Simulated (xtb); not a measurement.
## CH3ClF2STi: polarizability calculation

CH3ClF2STi, SMILES C[S][Ti]([F])([F])[Cl], computed with PTB (xtb 6.7.1 later snapshot).

The geometry comes from this level: PBE0-D4/def2-TZVP.

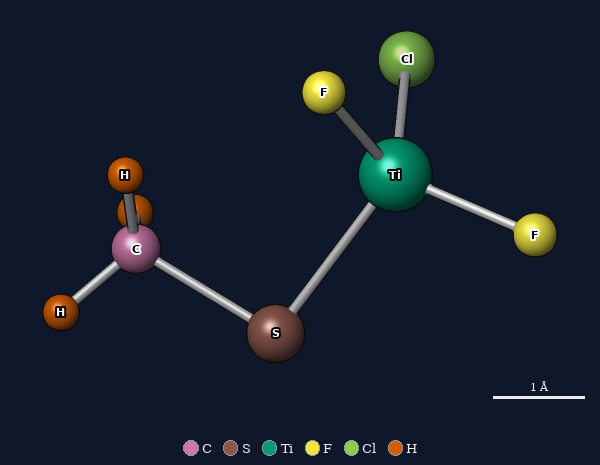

Fig. 1: The input geometry (ball-and-stick view, seen at a tilt). Sticks mark near contacts.

## Input (input.xyz)
```
9
CH3ClF2STi
C     -1.30100     0.45390     0.69010
S     -0.74770     0.60600    -1.03860
Ti     1.20640    -0.47180    -0.81520
F      0.87050    -2.02240    -0.07670
F      1.88430    -0.59250    -2.41250
Cl     2.46360     0.69360     0.55020
H     -2.38390     0.57470     0.68890
H     -1.06000    -0.52540     1.10430
H     -0.84380     1.23750     1.29230
```

## File .CHRG
```
0
```

## File .UHF
```
0
```

Run on 1 thread of Arm Neoverse V1, 24 GiB of memory available, shared host.

Run as:
```bash
xtb input.xyz --alpha --ptb > xtb.out
```

## What the program printed
```
* xtb version 6.7.1
   ID    Z sym.   atoms
    1    6 C      1
    2   16 S      2
    3   22 Ti     3
    4    9 F      4, 5
    5   17 Cl     6
    6    1 H      7-9

           -------------------------------------------------
          |                Calculation Setup                |
           -------------------------------------------------

          program call               : xtb input.xyz --alpha --ptb
          coordinate file            : input.xyz
          omp threads                :                     1

           -------------------------------------------------
          |                      P T B                      |
           -------------------------------------------------

                              @@@ @

          ...................................................
          :                      SETUP                      :
          :.................................................:
          :  # atomic orbitals                  99          :
          :  # shells                           41          :
          :  # electrons                        46          :
          :  # open shells                       0          :
          :  max. iterations                     2          :
          :  Hamiltonian                       PTB          :
          :  PC potential                    false          :
          :  electronic temp.          300.0000000     K    :
          :  -> integral cutoff          0.2500000E+02      :
          :  verbosity level                     2          :
          ...................................................

          --- Calculation progress: ---
              1st iteration...
              2nd iteration...
          --- Two-step SCF done. ---

           -------------------------------------------------
          |                Property Printout                |
           -------------------------------------------------

    * Orbital Energies and Occupations

         #    Occupation            Energy/Eh            Energy/eV
      -------------------------------------------------------------
         1        2.0000           -2.6720509             -72.7102
       ...           ...                  ...                  ...
        11        2.0000           -0.6733497             -18.3228
        12        2.0000           -0.6254116             -17.0183
        13        2.0000           -0.6099336             -16.5971
        14        2.0000           -0.5939970             -16.1635
        15        2.0000           -0.5806713             -15.8009
        16        2.0000           -0.5651946             -15.3797
        17        2.0000           -0.5434630             -14.7884
        18        2.0000           -0.5364323             -14.5971
        19        2.0000           -0.4875891             -13.2680
        20        2.0000           -0.4475989             -12.1798
        21        2.0000           -0.4436389             -12.0720
        22        2.0000           -0.4380115             -11.9189
        23        2.0000           -0.3588166              -9.7639 (HOMO)
        24                         -0.0118893              -0.3235 (LUMO)
        25                          0.0286155               0.7787
        26                          0.0713651               1.9419
        27                          0.1029641               2.8018
        28                          0.1252871               3.4092
        29                          0.1879946               5.1156
        30                          0.2343898               6.3781
        31                          0.2387439               6.4966
        32                          0.2462202               6.7000
        33                          0.2518194               6.8524
        34                          0.2755664               7.4985
       ...                                ...                  ...
        99                        109.8549139            2989.3044
      -------------------------------------------------------------
                  HL-Gap            0.3469272 Eh            9.4404 eV
             Fermi-level            0.0000000 Eh            0.0000 eV

    * Atomic partial charges (q)     Shell populations (p)
    ----------------------------------------------------------------------------------------------------------
      #  sym   q                     1          2          3          4          5          6          7
    ----------------------------------------------------------------------------------------------------------
      1  C    -0.26046               0.57291    0.29097    2.17771    0.96874    0.25014
      2  S     0.13108               1.09761    0.41984    3.27822    0.93853    0.13472
      3  Ti    0.59819               0.95264    0.95569    0.29403    5.63189    0.84320    1.39737    1.32700
      4  F    -0.25348               1.32824    0.47283    3.92575    1.48812    0.03854
      5  F    -0.25841               1.33431    0.46753    3.94843    1.46879    0.03935
      6  Cl   -0.06000               1.26934    0.54100    3.99108    1.18805    0.07054
      7  H     0.04514               0.67465    0.13371    0.14650
      8  H     0.02581               0.68317    0.14348    0.14755
      9  H     0.03214               0.68021    0.14074    0.14692
    ----------------------------------------------------------------------------------------------------------
      total:   0.00000

Wiberg/Mayer (AO) data.
largest (>0.10) Wiberg bond orders for each atom

 ---------------------------------------------------------------------------
     #   Z sym  total        # sym  WBO       # sym  WBO       # sym  WBO
 ---------------------------------------------------------------------------
     1   6      4.010 --     8      1.016     2      1.007     9      0.998
                             7      0.985
     2  16      2.368 --     3      1.296     1      1.007
     3  22      5.011 --     6      1.326     2      1.296     4      1.207
                             5      1.207
     4   9      1.289 --     3      1.207
     5   9      1.276 --     3      1.207
     6  17      1.421 --     3      1.326
     7   1      1.003 --     1      0.985
     8   1      0.999 --     1      1.016
     9   1      1.006 --     1      0.998
 ---------------------------------------------------------------------------

Topologies differ in total number of bonds
Writing topology from bond orders to xtbtopo.mol

 --------------------------------------
    Molecular dipole moment (a.u.)
    X        Y        Z
 --------------------------------------
   -0.2270   0.0827   0.6077
 --------------------------------------
    Total dipole moment (a.u. / Debye):
    0.6540   1.6623

 --------------------------------------
    Molecular quadrupole tensor: (a.u.)
         X         Y         Z
    X    2.6012
    Y    0.3191   -0.8713
    Z    1.9507    2.7764   -1.7299

 --------------------------------------
    Numerical polarizability tensor: (a.u.)
         X         Y         Z
    X   80.0113   -4.9393    0.6642
    Y   -4.9393   58.6205    4.1978
    Z    0.6642    4.1978   67.0567
 --------------------------------------
    Total isotropic dipole polarizability (a.u. / Å³):
   68.5628  10.1600

------------------------------------------------------------------------
------------------------------------------------------------------------
 total:
 *  cpu-time:     0 d,  0 h,  0 min,  0.047 sec
 * ratio c/w:     1.000 speedup
 SCF:
 *  cpu-time:     0 d,  0 h,  0 min,  0.045 sec
 * ratio c/w:     1.000 speedup
```

## Standard error
```
normal termination of xtb
```

## Key numbers

- outcome: converged
- electrons treated: 46
- HOMO: −9.76 eV
- LUMO: −0.32 eV
- dipole moment: 1.66 D
- peak memory: 0.076 GiB
